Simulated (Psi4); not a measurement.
# PBE/def2-TZVPD (density fitting, sweep point 4) run of AlClF2 (SMILES [F][Al]([F])[Cl])

What is the vertical ionisation energy of AlClF2 at PBE/def2-TZVPD (density fitting, sweep point 4)? The job is set up through a Python script.

The results are computed with Psi4 1.11.

### 1 Starting point

AlClF2: 4 atoms, total charge 0, spin state singlet. As SMILES, `[F][Al]([F])[Cl]`. Geometry: relaxed at PBE0-D4/def2-TZVP.

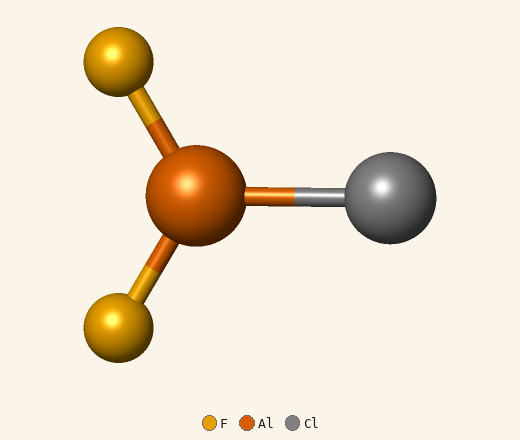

Viewed from a chosen angle; fluorine amber, aluminium orange, chlorine grey.

### 2 The energy at PBE/def2-TZVPD (density fitting, sweep point 4)

Input file job.py:

```python
import psi4

psi4.set_memory(1600000000)
psi4.set_num_threads(1)
psi4.set_output_file('run.log', False)

geom = psi4.geometry("""
0 1
F      0.997200     0.721760     1.149640
Al     0.069280    -0.050750     0.053570
F      0.273490    -1.653820    -0.164660
Cl    -1.339980     0.982810    -1.038560
units angstrom
symmetry c1
""")

psi4.set_options(dict(reference='rks', puream=True, scf_type='df', dft_radial_points=99, dft_spherical_points=590))

e = psi4.energy("pbe/def2-TZVPD")
print('E =', round(e, 9))
```

Run with:

```bash
$ python job.py
```

run.log:

```text
[...]
  Running in c1 symmetry.
[...]
  Nuclear repulsion =  198.347935170660406
[...]
  Multiplicity = 1
[...]
  Nalpha       = 24
  Nbeta        = 24
[...]
    Number of basis functions: 169
[...]
   @DF-RKS iter   1:  -901.93403096551356   -3.32536e-01   4.93666e-03 ADIIS/DIIS
[...]
   @DF-RKS iter   9:  -902.14184135801167   -3.10979e-09   8.06626e-08 DIIS
[...]
    Orbital Energies [Eh]
    ---------------------
    Doubly Occupied:
       1A   -100.675420     2A    -55.438299     3A    -24.250931
       4A    -24.250926     5A     -9.190963     6A     -7.010317
       7A     -7.006328     8A     -7.005413     9A     -3.997345
      10A     -2.604545    11A     -2.597321    12A     -2.596722
      13A     -1.077969    14A     -1.069772    15A     -0.766609
      16A     -0.448341    17A     -0.410151    18A     -0.394693
      19A     -0.387301    20A     -0.373030    21A     -0.365932
      22A     -0.365055    23A     -0.321768    24A     -0.313403
[...]
  @DF-RKS Final Energy:  -902.14184135801167
   => Energetics <=
    Nuclear Repulsion Energy =            198.3479351706604064
    One-Electron Energy =               -1647.2719391258924588
    Two-Electron Energy =                 614.2587169545187180
    DFT Exchange-Correlation Energy =     -67.4765543572982978
    Empirical Dispersion Energy =           0.0000000000000000
    VV10 Nonlocal Energy =                  0.0000000000000000
    Total Energy =                       -902.1418413580116749
[...]
 Multipole Moments:
 ------------------------------------------------------------------------------------
     Multipole            Electronic (a.u.)      Nuclear  (a.u.)        Total (a.u.)
 ------------------------------------------------------------------------------------
 L = 1.  Multiply by 2.5417464519 to convert [e a0] to [Debye]
 Dipole X            :          0.6827811           -0.8142203           -0.1314392
 Dipole Y            :         -0.5005983            0.5972125            0.0966142
 Dipole Z            :          0.5288331           -0.6311056           -0.1022725
 Magnitude           :                                                    0.1925363
[...]
```

On the terminal:

```text
E = -902.141841358
```

Wall time 17 s (1 thread of Intel Xeon at 2.70GHz, shared host); peak memory 1.1 GiB.

### 3 The doublet cation at the same level

Input file run.py:

```python
import psi4

psi4.set_memory(1600000000)
psi4.set_num_threads(1)
psi4.set_output_file('psi4.out', False)

mol = psi4.geometry("""
1 2
F      0.997200     0.721760     1.149640
Al     0.069280    -0.050750     0.053570
F      0.273490    -1.653820    -0.164660
Cl    -1.339980     0.982810    -1.038560
symmetry c1
""")

options = {'basis': 'def2-TZVPD', 'reference': 'uks', 'puream': True, 'scf_type': 'df', 'dft_radial_points': 99, 'dft_spherical_points': 590, 'maxiter': 100}
psi4.set_options(options)

E, wfn = psi4.energy('pbe', return_wfn=True)
print(f'total energy {E:.8f} hartree = {E * 27.211386:.5f} eV')
for k, v in sorted(psi4.core.scalar_variables().items()):
    print(f'{k:45s} {v:18.10f}')
```

Run with:

```bash
$ python run.py
```

psi4.out:

```text
[...]
  Running in c1 symmetry.
[...]
  Nuclear repulsion =  198.347935170660406
[...]
  Multiplicity = 2
[...]
  Nalpha       = 24
  Nbeta        = 23
[...]
    Number of basis functions: 169
[...]
   @DF-UKS iter   1:  -901.47142404302872    1.30071e-01   4.68269e-03 ADIIS/DIIS
[...]
   @DF-UKS iter  13:  -901.69229128399149   -3.17274e-08   1.83666e-07 DIIS
[...]
   @S^2 Observed:                7.524409128E-01
[...]
    Orbital Energies [Eh]
    ---------------------
    Alpha Occupied:
       1A   -101.004464     2A    -55.693405     3A    -24.506415
       4A    -24.506411     5A     -9.515927     6A     -7.342077
       7A     -7.331629     8A     -7.326916     9A     -4.251393
      10A     -2.857866    11A     -2.852094    12A     -2.850652
      13A     -1.325308    14A     -1.317292    15A     -1.077999
      16A     -0.698489    17A     -0.656350    18A     -0.655034
      19A     -0.635092    20A     -0.628634    21A     -0.624156
      22A     -0.612641    23A     -0.608983    24A     -0.603751
    Alpha Virtual:
      25A     -0.311666    26A     -0.270910    27A     -0.201730
[...]
  @DF-UKS Final Energy:  -901.69229128399149
   => Energetics <=
    Nuclear Repulsion Energy =            198.3479351706604064
    One-Electron Energy =               -1634.2802734969627636
    Two-Electron Energy =                 601.3589561592889368
    DFT Exchange-Correlation Energy =     -67.1189091169780170
    Empirical Dispersion Energy =           0.0000000000000000
    VV10 Nonlocal Energy =                  0.0000000000000000
    Total Energy =                       -901.6922912839914943
[...]
 Multipole Moments:
 ------------------------------------------------------------------------------------
     Multipole            Electronic (a.u.)      Nuclear  (a.u.)        Total (a.u.)
 ------------------------------------------------------------------------------------
 L = 1.  Multiply by 2.5417464519 to convert [e a0] to [Debye]
 Dipole X            :          0.0846489           -0.8142203           -0.7295714
 Dipole Y            :         -0.0618836            0.5972125            0.5353290
 Dipole Z            :          0.0652391           -0.6311056           -0.5658665
 Magnitude           :                                                    1.0672659
[...]
```

On the terminal:

```text
total energy -901.69229128 hartree = -24536.29699 eV
CURRENT ENERGY                                   -901.6922912840
CURRENT REFERENCE ENERGY                         -901.6922912840
DD SOLVATION ENERGY                                 0.0000000000
DFT FUNCTIONAL TOTAL ENERGY                      -901.6922912840
DFT TOTAL ENERGY                                 -901.6922912840
DFT VV10 ENERGY                                     0.0000000000
DFT XC ENERGY                                     -67.1189091170
GRID ELECTRONS ALPHA                               24.0000007059
GRID ELECTRONS BETA                                23.0000006440
GRID ELECTRONS TOTAL                               47.0000013499
NUCLEAR REPULSION ENERGY                          198.3479351707
ONE-ELECTRON ENERGY                             -1634.2802734970
PCM POLARIZATION ENERGY                             0.0000000000
PE ENERGY                                           0.0000000000
SCF ITERATION ENERGY                             -901.6922912840
SCF ITERATIONS                                     13.0000000000
SCF TOTAL ENERGY                                 -901.6922912840
TWO-ELECTRON ENERGY                               601.3589561593
XC GRID RADIAL POINTS                              99.0000000000
XC GRID SPHERICAL POINTS                          590.0000000000
XC GRID TOTAL POINTS                           226691.0000000000
```

Run time: 31 s. Hardware: 1 thread of Intel Xeon at 2.70GHz, shared host; peak memory 1.1 GiB.

### 4 Results

Level: PBE/def2-TZVPD (density fitting, sweep point 4).

```
                                          quantity          value
                      singlet AlClF2: total energy  -902.14184 Eh
                     singlet AlClF2: dipole moment         0.49 D
                       singlet AlClF2: HOMO energy       -8.53 eV
                       singlet AlClF2: LUMO energy       -2.43 eV
                     singlet AlClF2: HOMO–LUMO gap        6.10 eV
                      doublet cation: total energy  -901.69229 Eh
doublet cation: HOMO energy (highest over α and β)      -16.19 eV
 doublet cation: LUMO energy (lowest over α and β)      -15.75 eV
                              doublet cation: ⟨S²⟩          0.752
vertical ionisation energy (to the doublet cation)      12.233 eV
```

What this shows: Removing an electron at fixed nuclei costs 12.23 eV (282 kcal/mol). The negative HOMO energy of the first species, 8.53 eV, lies 3.70 eV below that difference.
